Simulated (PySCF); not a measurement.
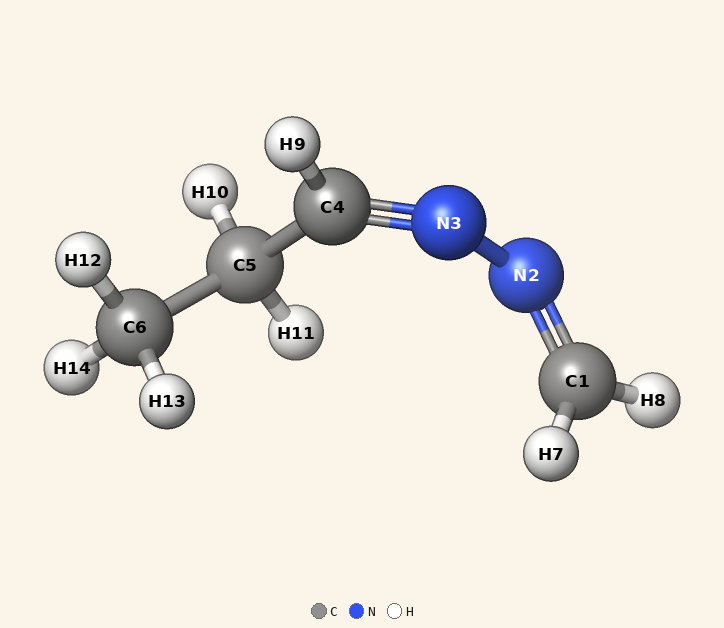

The computed structure is the end point of a GFN2-xTB optimisation. No frequency run is at hand to confirm it as a minimum. Method: delta-SCF UKS SCAN, pcX-2 on the ionised atom, pcseg-1 elsewhere, spin-free X2C (PySCF 2.14.0).

Give the core-electron binding energies (to vacuum) of C1 1s, N2 1s, N3 1s, C4 1s, C5 1s, C6 1s.

| atom | level | binding energy (eV) |
| --- | --- | --- |
| C1 | 1s | 291.0 |
| N2 | 1s | 405.9 |
| N3 | 1s | 405.6 |
| C4 | 1s | 291.1 |
| C5 | 1s | 290.8 |
| C6 | 1s | 290.7 |

The PySCF run behind this (14 atoms in its input) took 3.4 min of wall time on one thread (processor not recorded).
